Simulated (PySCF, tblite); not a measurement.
# C₆H₁₂GeOSi: geometry, infrared bands and NMR shifts

What infrared bands and NMR shifts should C₆H₁₂GeOSi (`CC[SiH2][GeH2][c]1ccco1`) show?

Computed with tblite 0.8.0 and PySCF 2.14.0, with density-fitted response routines of our own, on a single molecule in the gas phase. Atoms count from 0, in the outputs and in this text.

## Step 1: The starting structure

21 atoms, charge 0, multiplicity 1; geometry from: force field or distance geometry start.

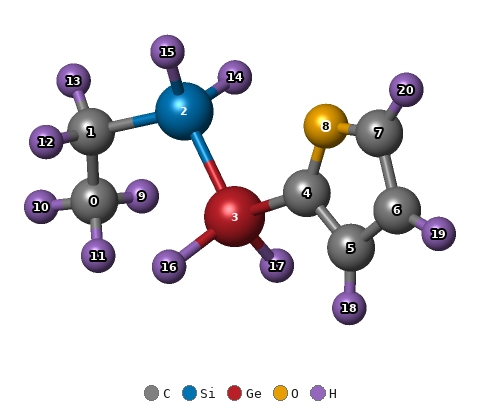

As it starts; carbon grey, silicon blue, germanium red, oxygen amber, hydrogen purple, atoms numbered; sticks join atoms by distance.

## Step 2: Relaxing the molecule with GFN2-xTB

The job: settings as JSON, then the geometry in Å.

```
{"job": {"kind": "relax", "xc": "GFN2-xTB", "basis": "xTB"}, "charge": 0, "multiplicity": 1}
C     -3.587900    -0.383100    -0.134400
C     -2.987400     0.696200     0.720700
Si    -1.245700     1.161200     0.205400
Ge     0.103600    -0.647200    -0.053500
C      1.961300    -0.237400     0.047600
C      2.958300    -1.144200    -0.240100
C      4.169900    -0.504700    -0.082200
C      3.867400     0.789500     0.300500
O      2.553400     0.899100     0.355300
H     -3.552000    -0.109300    -1.208800
H     -4.678400    -0.533800     0.085300
H     -3.116800    -1.379700     0.044700
H     -2.964400     0.330400     1.772500
H     -3.625300     1.601900     0.699500
H     -1.390000     1.976800    -1.019200
H     -0.714200     2.026300     1.286600
H     -0.213800    -1.730100     1.043200
H     -0.152200    -1.271100    -1.445000
H      2.814900    -2.164300    -0.521100
H      5.173900    -0.892400    -0.201000
H      4.616700     1.533000     0.498200
```

Launch:

```sh
> OMP_NUM_THREADS=1 python probes_run.py task.json out
```

One launch serves the whole session: the jobs run in the order shown.

Log:

```text
step      E/eV     max force
  0    -725.11127    2.743
  1    -725.33659    0.738
  2    -725.38534    0.565
  3    -725.43128    0.557
  4    -725.46422    0.672
  5    -725.50488    0.622
  6    -725.52815    0.335
  7    -725.53985    0.217
  8    -725.54781    0.231
  9    -725.55449    0.262
 10    -725.55991    0.217
 11    -725.56431    0.142
 12    -725.56869    0.156
 13    -725.57343    0.170
 14    -725.57768    0.143
 15    -725.58082    0.115
 16    -725.58299    0.115
 17    -725.58467    0.091
 18    -725.58622    0.088
 19    -725.58774    0.084
 20    -725.58944    0.108
 21    -725.59155    0.120
 22    -725.59404    0.141
 23    -725.59636    0.134
 24    -725.59798    0.080
 25    -725.59906    0.081
 26    -725.60004    0.098
 27    -725.60108    0.095
 28    -725.60204    0.068
 29    -725.60286    0.073
 30    -725.60361    0.058
 31    -725.60442    0.081
 32    -725.60524    0.073
 33    -725.60597    0.062
 34    -725.60664    0.071
 35    -725.60747    0.083
 36    -725.60867    0.121
 37    -725.61022    0.121
 38    -725.61169    0.081
 39    -725.61282    0.078
 40    -725.61381    0.077
 41    -725.61491    0.074
 42    -725.61604    0.074
 43    -725.61680    0.045
 44    -725.61717    0.047
 45    -725.61742    0.047
 46    -725.61774    0.043
 47    -725.61810    0.042
 48    -725.61845    0.050
 49    -725.61878    0.052
 50    -725.61914    0.044
 51    -725.61952    0.042
 52    -725.61983    0.035
 53    -725.62002    0.029
 54    -725.62014    0.027
 55    -725.62031    0.034
 56    -725.62054    0.049
 57    -725.62084    0.051
 58    -725.62119    0.056
 59    -725.62159    0.064
 60    -725.62207    0.064
 61    -725.62262    0.051
 62    -725.62313    0.052
 63    -725.62356    0.045
 64    -725.62393    0.044
 65    -725.62424    0.046
 66    -725.62452    0.045
 67    -725.62479    0.045
 68    -725.62515    0.048
 69    -725.62561    0.067
 70    -725.62605    0.059
 71    -725.62635    0.042
 72    -725.62656    0.041
 73    -725.62676    0.035
 74    -725.62705    0.053
 75    -725.62742    0.056
 76    -725.62779    0.038
 77    -725.62807    0.040
 78    -725.62829    0.031
 79    -725.62849    0.031
 80    -725.62869    0.032
 81    -725.62888    0.040
 82    -725.62906    0.045
 83    -725.62922    0.036
 84    -725.62937    0.031
 85    -725.62949    0.025
 86    -725.62956    0.017
 87    -725.62961    0.013
 88    -725.62964    0.015
 89    -725.62967    0.016
 90    -725.62971    0.020
 91    -725.62974    0.017
 92    -725.62977    0.009
```

Relaxation path: (not every step is listed)

```csv
step,energy from step 0 (eV),largest force (eV/Å)
0,0.0000,2.7426
1,-0.2253,0.7380
2,-0.2741,0.5646
3,-0.3200,0.5569
4,-0.3529,0.6720
5,-0.3936,0.6224
6,-0.4169,0.3348
7,-0.4286,0.2173
8,-0.4365,0.2306
15,-0.4696,0.1147
22,-0.4828,0.1412
29,-0.4916,0.0726
36,-0.4974,0.1212
43,-0.5055,0.0451
50,-0.5079,0.0439
57,-0.5096,0.0510
64,-0.5127,0.0435
71,-0.5151,0.0420
78,-0.5170,0.0315
85,-0.5182,0.0251
87,-0.5183,0.0126
88,-0.5184,0.0153
89,-0.5184,0.0157
90,-0.5184,0.0198
91,-0.5185,0.0172
92,-0.5185,0.0092
```

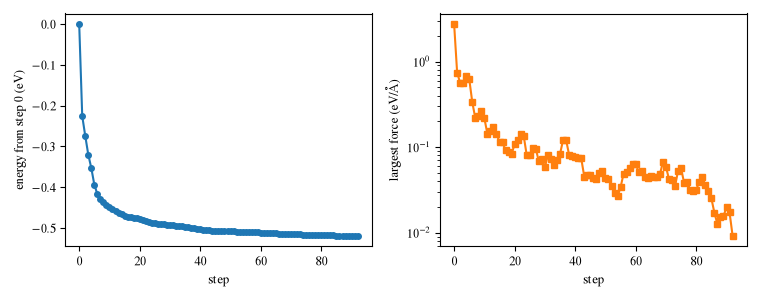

Energy and largest force along the relaxation.

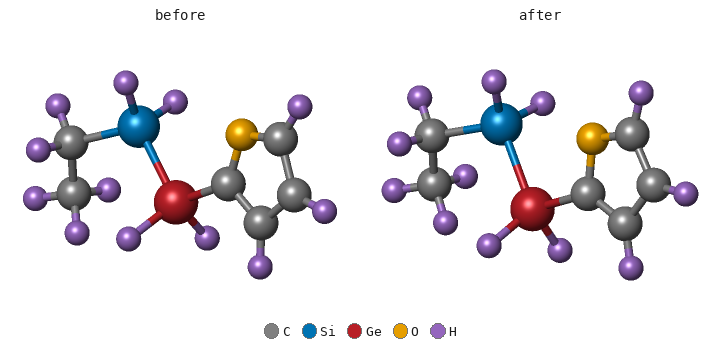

The geometry before (left) and after (right).

Close pairs (by a distance rule), those that changed most:

```csv
bond,before (Å),after (Å),change (Å)
Si2–Ge3,2.271,2.348,+0.077
Ge3–H16,1.574,1.515,-0.059
C4–O8,1.318,1.358,+0.040
Ge3–C4,1.905,1.941,+0.036
C5–C6,1.379,1.414,+0.035
Ge3–H17,1.546,1.512,-0.034
C0–H10,1.123,1.089,-0.034
C1–Si2,1.875,1.905,+0.030
```

The next job starts from the end point, and lists it.

## Step 3: Harmonic vibrations with GFN2-xTB

The job: settings as JSON, then the geometry in Å.

```
{"job": {"kind": "ir", "xc": "GFN2-xTB", "basis": "xTB"}, "charge": 0, "multiplicity": 1}
C     -3.603784    -0.235086    -0.144541
C     -2.915848     0.776330     0.763323
Si    -1.127596     1.136645     0.215097
Ge     0.027516    -0.889572    -0.056518
C      1.936219    -0.540874    -0.024375
C      3.082479    -1.237148    -0.281093
C      4.158236    -0.347145    -0.057973
C      3.593149     0.831184     0.318111
O      2.257277     0.727083     0.341391
H     -3.652835     0.134985    -1.166652
H     -4.619405    -0.437767     0.191970
H     -3.053549    -1.177198    -0.149897
H     -2.916268     0.394989     1.786360
H     -3.491742     1.702019     0.776579
H     -1.146341     1.864383    -1.061472
H     -0.480544     1.982528     1.222870
H     -0.212767    -1.963241     0.985089
H     -0.209296    -1.666483    -1.332315
H      3.144332    -2.261765    -0.591274
H      5.203411    -0.556081    -0.165050
H      4.018436     1.779156     0.584599
```

Log:

```text
mode    cm-1     km/mol
  1     -13.0      0.19
  2      15.2      0.09
  3      44.6      0.04
  4      63.5      0.03
  5     111.8      0.69
  6     146.1      0.29
  7     196.1      5.08
  8     226.6      0.26
  9     270.9      8.47
 10     300.5     32.08
 11     326.6     22.72
 12     372.7      2.94
 13     440.7     13.54
 14     566.6     17.02
 15     580.7     15.70
 16     595.8     49.24
 17     616.8    640.46
 18     659.4     21.73
 19     673.8    110.08
 20     715.7     29.16
 21     751.9     84.66
 22     765.2     10.13
 23     779.6    272.94
 24     818.1      6.88
 25     846.1      0.29
 26     858.6      0.37
 27     884.3     76.55
 28     890.7    115.36
 29     973.8     17.01
 30    1015.6      6.19
 31    1032.4     32.44
 32    1076.2      9.00
 33    1079.4      4.32
 34    1108.3     12.22
 35    1162.3     30.47
 36    1212.8      8.01
 37    1237.8      2.56
 38    1281.9      1.90
 39    1360.0      1.67
 40    1417.2      1.06
 41    1435.9     12.23
 42    1480.3      0.90
 43    1500.8      1.75
 44    1509.7      4.68
 45    1559.0     12.72
 46    1871.3    365.28
 47    1928.6    520.04
 48    2199.6    319.11
 49    2228.4    291.13
 50    2965.1     29.31
 51    2984.2     10.39
 52    2991.4     76.67
 53    3015.1     47.05
 54    3027.7     29.53
 55    3157.7      1.00
 56    3160.5     27.43
 57    3179.5     34.21
```

The strongest bands and the atoms that carry them (share of the mass-weighted mode):

```csv
cm⁻¹,km/mol,atoms
617,640.5,"H14 30 %, H17 26 %, H15 14 %, H16 13 %"
674,110.1,"H16 28 %, C1 18 %, H14 12 %"
780,272.9,"H15 40 %, H14 39 %"
891,115.4,"H17 23 %, H16 23 %, C5 16 %, O8 14 %"
1871,365.3,"H16 67 %, H17 32 %"
1929,520.0,"H17 67 %, H16 31 %"
2200,319.1,H14 97 %
2228,291.1,H15 97 %
```

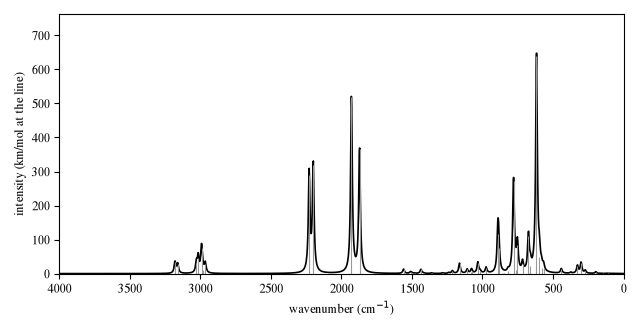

The infrared spectrum from these modes, unscaled. Lines are broadened to a width of 14 cm⁻¹ (Lorentzian).

## Step 4: Shielding tensors: PBE0/pcSseg-1

Same as in step 3 but for these lines:

```diff
@@ -1,2 +1,2 @@
-{"job": {"kind": "ir", "xc": "GFN2-xTB", "basis": "xTB"}, "charge": 0, "multiplicity": 1}
+{"job": {"kind": "nmr", "xc": "PBE0", "basis": "pcSseg-1"}, "charge": 0, "multiplicity": 1}
 C     -3.603784    -0.235086    -0.144541
```

Level: GIAO PBE0/pcSseg-1 NMR shielding, non-relativistic, gas phase.

Log:

```text
coarse grid: 79752 points
cycle   1  E = -2676.4423034326  dE =  5.665e-01  |g| = 9.729e-01  |ddm| = 4.301e+00
cycle   2  E = -2676.3995917141  dE =  4.271e-02  |g| = 1.037e+00  |ddm| = 1.151e+00
cycle   3  E = -2676.5378038048  dE = -1.382e-01  |g| = 1.257e-01  |ddm| = 7.139e-01
cycle   4  E = -2676.5402100230  dE = -2.406e-03  |g| = 5.783e-02  |ddm| = 1.053e-01
cycle   5  E = -2676.5407197167  dE = -5.097e-04  |g| = 1.245e-02  |ddm| = 3.780e-02
cycle   6  E = -2676.5407472857  dE = -2.757e-05  |g| = 5.787e-03  |ddm| = 1.586e-02
cycle   7  E = -2676.5407554752  dE = -8.190e-06  |g| = 8.805e-04  |ddm| = 5.425e-03
final grid: 167888 points
cycle   8  E = -2676.5408132288  dE =  2.094e-07  |g| = 1.394e-03  |ddm| = 2.782e-03
cycle   9  E = -2676.5408120923  dE =  1.136e-06  |g| = 2.568e-03  |ddm| = 3.316e-03
cycle  10  E = -2676.5408136992  dE = -1.607e-06  |g| = 2.353e-04  |ddm| = 2.226e-03
cycle  11  E = -2676.5408137102  dE = -1.103e-08  |g| = 3.199e-05  |ddm| = 1.928e-04
cycle  12  E = -2676.5408137104  dE = -1.774e-10  |g| = 1.023e-05  |ddm| = 4.151e-05
converged SCF energy = -2676.5408137104

GIAO shielding tensors (ppm)
atom      isotropic    diamagn.    paramagn.     s11        s22        s33       span
  0 C      172.602     247.272     -74.670    162.339    169.279    186.188     23.849
  1 C      181.608     252.872     -71.264    175.398    182.046    187.381     11.983
  2 Si     412.146     881.442    -469.296    370.382    398.238    467.817     97.435
  3 Ge    1614.402    2758.526   -1144.124   1546.088   1582.882   1714.236    168.148
  4 C       31.099     257.505    -226.406    -41.709     31.896    103.110    144.818
  5 C       60.184     257.606    -197.422    -38.705     64.802    154.456    193.161
  6 C       69.652     261.900    -192.249    -19.450     66.296    162.108    181.558
  7 C       35.389     247.914    -212.525    -40.583     38.826    107.924    148.507
  8 O        8.432     398.030    -389.599   -122.294    -90.991    238.581    360.876
  9 H       30.681      29.355       1.326     26.716     28.677     36.649      9.934
 10 H       30.177      26.406       3.771     24.791     27.277     38.462     13.672
 11 H       30.916      30.992      -0.076     24.962     32.249     35.538     10.575
 12 H       30.888      31.424      -0.536     26.642     28.792     37.232     10.590
 13 H       30.669      28.998       1.670     25.250     28.528     38.229     12.979
 14 H       27.524      30.246      -2.722     23.673     26.096     32.802      9.129
 15 H       27.121      30.170      -3.048     21.952     26.579     32.833     10.881
 16 H       27.279      31.152      -3.873     19.872     23.435     38.530     18.658
 17 H       27.223      31.364      -4.140     19.663     23.629     38.379     18.717
 18 H       24.754      33.573      -8.819     21.962     23.832     28.467      6.505
 19 H       24.992      30.729      -5.738     22.962     25.521     26.491      3.529
 20 H       24.005      29.081      -5.076     20.900     24.362     26.753      5.852
```

Wall time 95 s (1 thread of Arm Neoverse N1, shared host); peak memory 1.2 GiB.

The references, computed at this level on geometries of the same kind, shield at (ppm): 1H TMS 31.72, 13C TMS 186.9, 29Si TMS 349.2, 17O H2O 336.1, 73Ge GeMe4 1331. Their shielding less the atom's gives the shift. The references are single molecules in the gas phase, so shifts against H2O, NH3, PH3, H3PO4 or CFCl3 are not on the usual liquid scales and can be off by tens of ppm. Atoms listed in one row are averaged.

```csv
atoms,environment,σ (ppm),δ (ppm)
C4,substituted aromatic carbon next to the ring oxygen,31.1,155.8
C7,aromatic CH next to the ring oxygen,35.4,151.5
C5,aromatic CH,60.2,126.7
C6,aromatic CH,69.7,117.3
C0,methyl carbon,172.6,14.3
C1,sp3 CH2 bonded to Si,181.6,5.3
H20,hydrogen on an aromatic CH next to the ring oxygen,24.00,7.71
H18,hydrogen on an aromatic CH,24.75,6.96
H19,hydrogen on an aromatic CH,24.99,6.73
"H16, H17","hydrogen on a germanium bonded to C, Si",27.25,4.47
"H14, H15","hydrogen on a silicon bonded to C, Ge",27.32,4.39
"H9, H10, H11",hydrogen on a methyl carbon,30.59,1.13
"H12, H13",hydrogen on an sp3 CH2 bonded to Si,30.78,0.94
Si2,"silicon bonded to C, Ge, 2 H",412.1,-63.0
Ge3,"germanium bonded to C, Si, 2 H",1614,-283
O8,aromatic ring oxygen,8.4,327.6
```

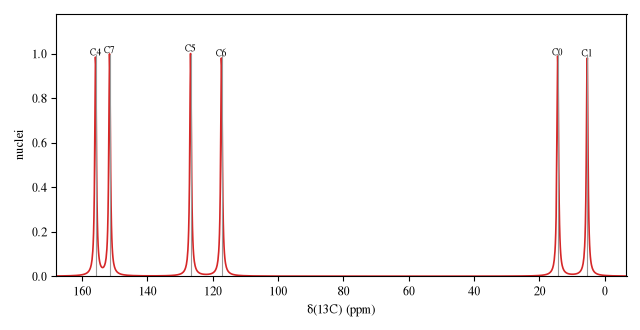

13C lines at the computed shifts, without couplings. Lines are broadened to a width of 0.60 ppm (Lorentzian).

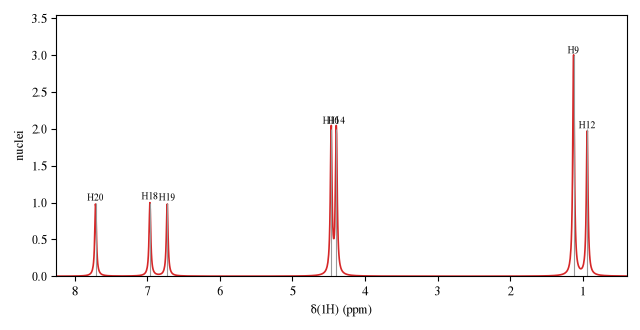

1H lines at the computed shifts, without couplings. Lines are broadened to a width of 0.03 ppm (Lorentzian).

The run also stored atomic charges by several schemes (e):

```csv
atoms,Mulliken,IAO,Hirshfeld,ESP fit
C0,-0.30,-0.41,-0.12,-0.25
C1,-0.56,-0.52,-0.15,0.01
Si2,0.54,0.49,0.26,0.23
Ge3,0.11,0.33,0.23,0.11
C4,-0.10,-0.08,-0.04,0.06
C5,-0.14,-0.21,-0.09,-0.29
C6,-0.17,-0.22,-0.09,-0.18
C7,0.16,0.00,0.00,-0.16
O8,-0.38,-0.23,-0.06,-0.05
```

IAO charges:

C0 -0.41; C1 -0.52; Si2 0.49; Ge3 0.33; C4 -0.08; C5 -0.21; C6 -0.22; C7 0.00; O8 -0.23; H9 0.14; H10 0.14; H11 0.13; H12 0.15; H13 0.15; H14 -0.11; H15 -0.10; H16 -0.08; H17 -0.08; H18 0.16; H19 0.17; H20 0.17

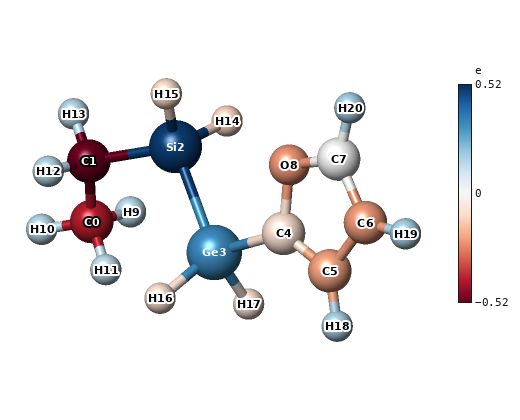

IAO charges, as colours on the atoms.

Mayer bond orders: C0–C1 1.05, C1–Si2 0.92, Si2–Ge3 0.89, Ge3–C4 0.81, C4–C5 1.57, C5–C6 1.28, C6–C7 1.59, C7–O8 1.09, O8–C4 1.01.

Ring of atoms C4, C5, C6, C7, O8: NICS(0) -12.0, NICS(1) -10.9, NICS(1)zz -27.4 ppm (means of both faces).

## Step 5: Outcome

| quantity | value |
| --- | --- |
| strongest single infrared mode (GFN2-xTB) | 617 cm⁻¹, 640 km/mol |
| zero-point energy (GFN2-xTB) | 96.7 kcal/mol |
| 13C shifts against TMS (PBE0/pcSseg-1) | 155.8, 151.5, 126.7, 117.3, 14.3, 5.3 ppm |
| 1H shifts against TMS (PBE0/pcSseg-1, means over atoms taken as alike) | 7.71, 6.96, 6.73, 4.47, 4.39, 1.13, 0.94 ppm |
| 29Si shifts against TMS (PBE0/pcSseg-1) | -63.0 ppm |
| 73Ge shifts against GeMe4 (PBE0/pcSseg-1) | -283 ppm |
| 17O shifts against H2O (PBE0/pcSseg-1) | 327.6 ppm |

**Reading.** Over 92 steps the energy fell by 0.519 eV; of the close pairs, Si2–Ge3 changed most, 2.271 to 2.348 Å. The lowest mode is slightly imaginary (13i cm⁻¹), a soft motion within the noise of the Hessian, so the minimum is not strictly shown. The strongest single mode, at 617 cm⁻¹, is carried by H14, H17, H15, H16. GFN2-xTB is a fitted tight-binding method: band positions and strengths are rough. Its intensities can rank the bands wrongly. At PBE0/pcSseg-1: Shielding is most anisotropic at O8 (span 361 ppm, paramagnetic term -390 ppm). NICS(1)zz of -27 ppm above the planar ring from C4 marks a diatropic (aromatic) ring current. Spin-orbit coupling is left out, which matters for shieldings and couplings at and beside the heavy atoms.
